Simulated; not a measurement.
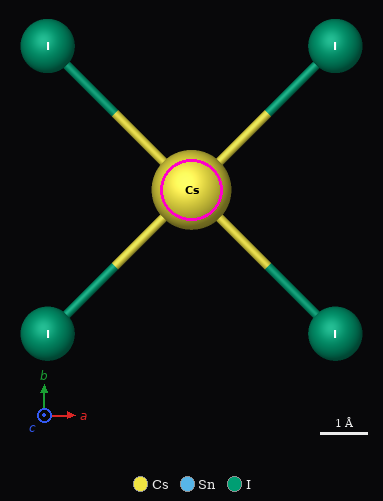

Perfect CsSnI$_{3}$. Style: ball-and-stick. Shown: the atoms within 6.0 Å of one point, in a slice 3.4 Å thick across the line of sight, along the c axis.

Theory: DFT, PBEsol, PAW, plane waves. Settings: plane-wave cutoff 420 eV; k-point mesh 1 × 1 × 1; mesh shifted by (0.25, 0.25, 0.25); collinear spin. Fermi-Dirac smearing of 0.01 eV. A uniform background neutralises the charged cell. The axes drawn are those of the host's conventional cell.

A caesium atom is replaced by manganese at the ringed place, in charge state −1. The supercell has 40 sites, and the atoms are relaxed at the host's cell.

How do the neighbours respond?

The Mn atom ends with 1 Sn at 2.47 Å, 4 I at 2.58 to 2.67 Å. Of the host's atoms, an iodine atom moves furthest from its site, by 2.38 Å. The Mn atom itself moves about 4.33 Å from where it was put, the exact value depending on how a shift of the host is counted. The cell's net moment is 1.00 μB.

The relaxed defect, seen from the same direction:

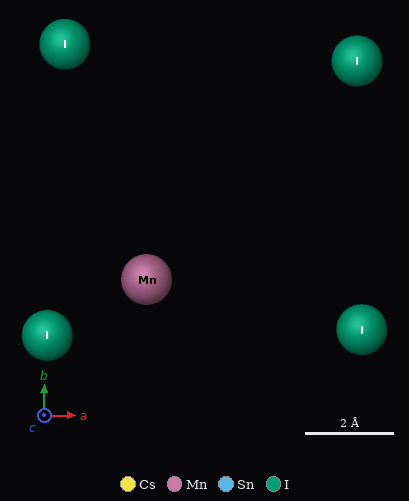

Limits of the set-up: the cell is charged, on a uniform background, and energies carry no finite-size correction.

Timing: the PBEsol relaxation behind this (40 atoms in its input) took 2.6 min on one NVIDIA GB200 GPU, with 8 threads of Arm Neoverse V2. Launch command: `dft run in.yaml --threads 8 --pin off --max-ram 118750MiB --runs-dir r --events-out ev --progress --plain --backend cuda --devices 0, --max-vram 170GiB`. The machine was shared with other jobs. The program was a development build.
